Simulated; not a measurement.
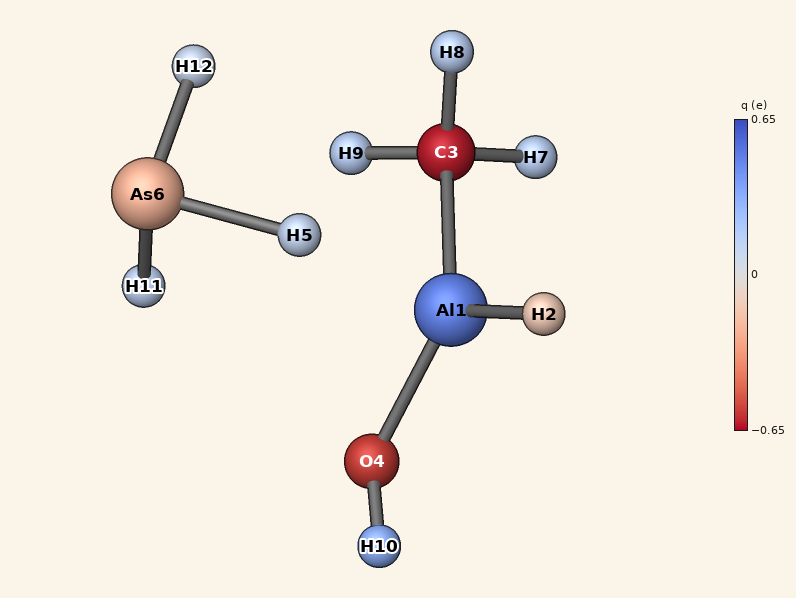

Atoms are coloured by their Mulliken charges. The geometry was computed by an optimisation with PBE0-D4/def2-TZVP. Properties computed with RKS PBE0-D4/def2-TZVP.

Which atom carries the highest charge (most positive or least negative)?

Answer. Al1 (0.48 e).

And the lowest?

Answer. C3 (−0.62 e).

List the Mulliken charges.

| atom | value (e) |
| --- | --- |
| Al1 | 0.48 |
| H2 | −0.13 |
| C3 | −0.62 |
| O4 | −0.56 |
| H5 | 0.11 |
| As6 | −0.22 |
| H7 | 0.14 |
| H8 | 0.14 |
| H9 | 0.14 |
| H10 | 0.31 |
| H11 | 0.12 |
| H12 | 0.09 |

Mulliken values depend strongly on the basis set and can even reverse the polarity of a bond.

Run time: the PBE0-D4/def2-TZVP run behind this (12 atoms in its input) took 39 s on 8 threads of Arm Neoverse V1. The host was shared, so the time is rough. The program was a development build.
